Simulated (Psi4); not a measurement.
**Si2H5O (SMILES O[SiH][SiH3]) at UCAM-B3LYP/may-cc-pVTZ (density fitting, sweep point 7)**

Aim: the vertical ionisation energy of Si2H5O at UCAM-B3LYP/may-cc-pVTZ (density fitting, sweep point 7), from 2 runs. 

The calculation is run with Psi4 1.11.

## Step 1: Starting point

Si2H5O: 8 atoms, total charge 0, spin state doublet. SMILES: `O[SiH][SiH3]`. Geometry: relaxed at PBE0-D4/def2-TZVP. This is one conformer, not always the lowest.

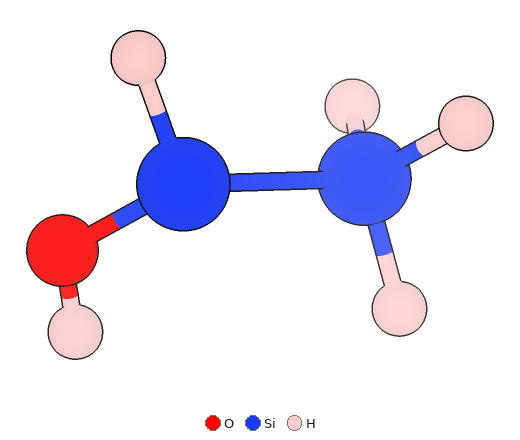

The structure, seen from a chosen angle (oxygen red, silicon blue, hydrogen pink).

## Step 2: The energy at UCAM-B3LYP/may-cc-pVTZ (density fitting, sweep point 7)

Input file job.dat:

```
memory 1.6 GB

molecule system {
  0 2
  O     -0.929000     0.938400    -1.717100
  Si     0.090400     1.134000    -0.425000
  Si     0.314200    -0.774200     0.917600
  H     -1.805900     0.598400    -1.530300
  H      1.378700     1.582300    -1.024400
  H      1.190000    -0.426800     2.069000
  H      0.883900    -1.960400     0.216700
  H     -1.030200    -1.148700     1.437600
  symmetry c1
}

set {
  basis may-cc-pVTZ
  reference uks
  puream true
  scf_type df
  dft_radial_points 99
  dft_spherical_points 590
  maxiter 100
}

e, wfn = energy("cam-b3lyp", return_wfn=True)
```

Run with:

```
$ psi4 -n 1 job.dat job.out
```

job.out:

```text
[...]
  Running in c1 symmetry.
[...]
  Nuclear repulsion =  142.948479423165793
[...]
  Multiplicity = 2
[...]
  Nalpha       = 21
  Nbeta        = 20
[...]
    Number of basis functions: 180
[...]
   @DF-UKS iter   1:  -657.05387305258535   -5.40892e-01   4.01458e-03 ADIIS/DIIS
[...]
   @DF-UKS iter   8:  -657.24020934490659   -3.25196e-07   6.00244e-07 DIIS
[...]
   @S^2 Observed:                7.538335897E-01
[...]
    Orbital Energies [Eh]
    ---------------------
    Alpha Occupied:
       1A    -66.232821     2A    -66.208309     3A    -19.222208
       4A     -5.375552     5A     -5.355658     6A     -3.737634
       7A     -3.734058     8A     -3.732118     9A     -3.714581
      10A     -3.714064    11A     -3.713864    12A     -1.102821
      13A     -0.658813    14A     -0.617314    15A     -0.514417
      16A     -0.466754    17A     -0.445911    18A     -0.420645
      19A     -0.416941    20A     -0.361125    21A     -0.254583
    Alpha Virtual:
      22A      0.002870    23A      0.021426    24A      0.033478
      25A      0.041839    26A      0.046007    27A      0.052366
[...]
  @DF-UKS Final Energy:  -657.24020934490659
   => Energetics <=
    Nuclear Repulsion Energy =            142.9484794231657929
    One-Electron Energy =               -1193.5756652141035374
    Two-Electron Energy =                 432.7612725530796638
    DFT Exchange-Correlation Energy =     -39.3742961070484512
    Empirical Dispersion Energy =           0.0000000000000000
    VV10 Nonlocal Energy =                  0.0000000000000000
    Total Energy =                       -657.2402093449065887
[...]
 Multipole Moments:
 ------------------------------------------------------------------------------------
     Multipole            Electronic (a.u.)      Nuclear  (a.u.)        Total (a.u.)
 ------------------------------------------------------------------------------------
 L = 1.  Multiply by 2.5417464519 to convert [e a0] to [Debye]
 Dipole X            :         -1.1269123            0.7618317           -0.3650806
 Dipole Y            :          2.5228934           -2.7165735           -0.1936801
 Dipole Z            :         -1.6378899            1.8672778            0.2293878
 Magnitude           :                                                    0.4726675
[...]
```

It took 32 s on 1 thread of Intel Xeon 6975P-C (Granite Rapids), shared host; peak memory 1.3 GiB.

## Step 3: The singlet cation at the same level

Input file calc.in:

```
memory 1.6 GB

molecule system {
  1 1
  O     -0.929000     0.938400    -1.717100
  Si     0.090400     1.134000    -0.425000
  Si     0.314200    -0.774200     0.917600
  H     -1.805900     0.598400    -1.530300
  H      1.378700     1.582300    -1.024400
  H      1.190000    -0.426800     2.069000
  H      0.883900    -1.960400     0.216700
  H     -1.030200    -1.148700     1.437600
  units angstrom
  symmetry c1
}

set {
  basis                may-cc-pVTZ
  puream               true
  scf_type             df
  dft_radial_points    99
  dft_spherical_points 590
}

energy_value, wavefunction = energy("cam-b3lyp", return_wfn=True)
print_variables()
```

Run with:

```
$ psi4 -i calc.in -o calc.out -n 1
```

calc.out:

```text
[...]
  Running in c1 symmetry.
[...]
  Nuclear repulsion =  142.948479423165793
[...]
  Multiplicity = 1
[...]
  Nalpha       = 20
  Nbeta        = 20
[...]
    Number of basis functions: 180
[...]
   @DF-RKS iter   1:  -656.77861886363428   -2.65638e-01   3.79171e-03 DIIS/ADIIS
[...]
   @DF-RKS iter   8:  -656.95155730439649   -8.33068e-07   7.88254e-07 DIIS
[...]
    Orbital Energies [Eh]
    ---------------------
    Doubly Occupied:
       1A    -66.517463     2A    -66.416113     3A    -19.461628
       4A     -5.656074     5A     -5.562887     6A     -4.020297
       7A     -4.013080     8A     -4.010598     9A     -3.923659
      10A     -3.920172    11A     -3.920028    12A     -1.329840
      13A     -0.882953    14A     -0.823108    15A     -0.732147
      16A     -0.691253    17A     -0.661986    18A     -0.609380
      19A     -0.600706    20A     -0.578611
[...]
  @DF-RKS Final Energy:  -656.95155730439649
   => Energetics <=
    Nuclear Repulsion Energy =            142.9484794231657929
    One-Electron Energy =               -1184.0947349896382548
    Two-Electron Energy =                 423.3875310524298357
    DFT Exchange-Correlation Energy =     -39.1928327903538118
    Empirical Dispersion Energy =           0.0000000000000000
    VV10 Nonlocal Energy =                  0.0000000000000000
    Total Energy =                       -656.9515573043964878
[...]
 Multipole Moments:
 ------------------------------------------------------------------------------------
     Multipole            Electronic (a.u.)      Nuclear  (a.u.)        Total (a.u.)
 ------------------------------------------------------------------------------------
 L = 1.  Multiply by 2.5417464519 to convert [e a0] to [Debye]
 Dipole X            :         -0.9533562            0.7618317           -0.1915245
 Dipole Y            :          3.2183502           -2.7165735            0.5017767
 Dipole Z            :         -1.4494715            1.8672778            0.4178062
 Magnitude           :                                                    0.6804583
[...]
```

It took 23 s on 1 thread of Intel Xeon 6975P-C (Granite Rapids), shared host; peak memory 1.3 GiB.

## Step 4: Summary of results

Level: UCAM-B3LYP/may-cc-pVTZ (density fitting, sweep point 7).

```
                                          quantity          value
                      doublet Si2H5O: total energy  -657.24021 Eh
                     doublet Si2H5O: dipole moment         1.20 D
doublet Si2H5O: HOMO energy (highest over α and β)       -6.93 eV
 doublet Si2H5O: LUMO energy (lowest over α and β)       -1.47 eV
                              doublet Si2H5O: ⟨S²⟩          0.754
                      singlet cation: total energy  -656.95156 Eh
                       singlet cation: HOMO energy      -15.74 eV
                       singlet cation: LUMO energy       -8.70 eV
                     singlet cation: HOMO–LUMO gap        7.04 eV
vertical ionisation energy (to the singlet cation)       7.855 eV
```

**Reading.** Removing an electron at fixed nuclei costs 7.85 eV (758 kJ/mol). Only the singlet of the ionised species was computed; a triplet could lie lower.
